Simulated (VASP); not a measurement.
# Cu(100), layer by layer

A slab of 7 layers with Cu(100) faces, relaxed. Computed with PBEsol in VASP (a plane-wave cutoff of 330 eV and 12 × 12 × 1 k-points). The map gives each layer's density of states an atom. Energies come in steps of 0.2 eV.

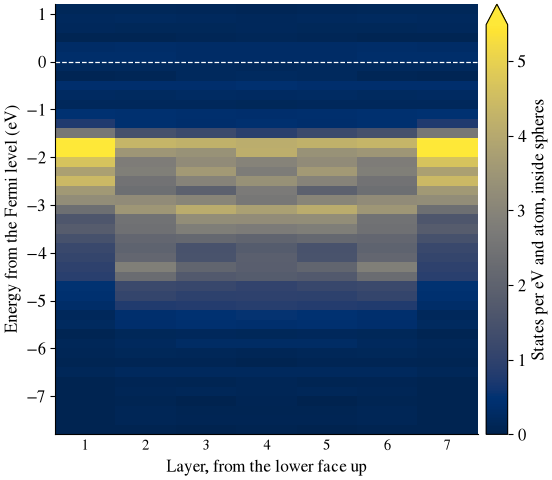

The filled d band is narrower in the outermost layers, with a standard deviation of 0.8 eV against 1.0 eV in the middle. That is what one expects of atoms with fewer neighbours to share electrons with. The centre of the filled d band lies 0.5 eV higher in the outermost layers.

The run (VASP, SCF, PBEsol, Cu, 7 atoms, k-mesh 12×12×1, cutoff 330 eV) took 13 s on 4 MPI ranks of Intel Xeon 6975P-C (Granite Rapids), shared host.
